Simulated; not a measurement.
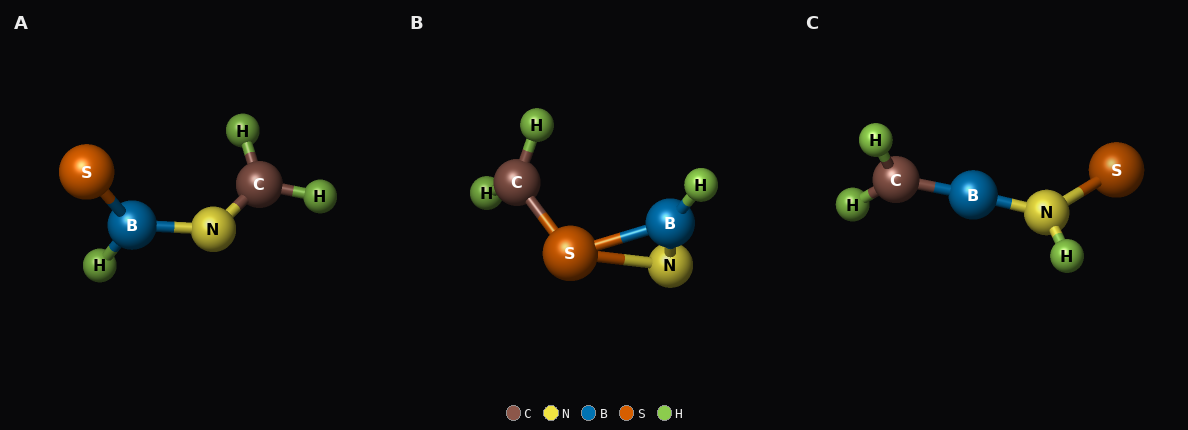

3 stationary structures of one formula. The species has charge −1 and is a spin singlet. Geometries: PBE0-D4/def2-TZVPD. Electronic energies: RHF-CCSD(T) (frozen core)/def2-TZVPPD, without zero-point energy. No frequency run is at hand to confirm each as a minimum. Each is one conformer, not always the lowest.

Question: Which structure is the most stable?

Answer: A is lowest (C1); C lies 34.5 kcal/mol above it (Cs), B lies 66.2 kcal/mol above it (C1).

Time and hardware: 3 timed runs behind this (CCSD(T)/def2-TZVPPD; inputs of 7 atoms) needed 89 to 94 s of wall time each, on 2 threads of Arm Neoverse V2. The hosts were shared, so the times are rough. The program was a development build.
